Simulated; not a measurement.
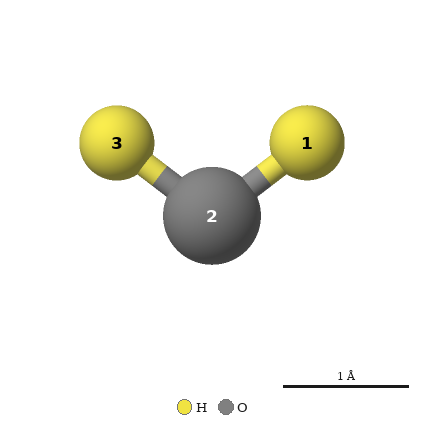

The geometry was computed by an optimisation with PBE0-D4/def2-TZVP.

List the bonds and their lengths.

| bond | length (Å) |
| --- | --- |
| H1–O2 | 0.960 |
| O2–H3 | 0.960 |

Cost: the PBE0-D4/def2-TZVP relaxation behind this (3 atoms in its input) took 0.5 s (wall time) on 4 threads of AMD EPYC 7R13. The host was shared with other jobs. The program was a development build.
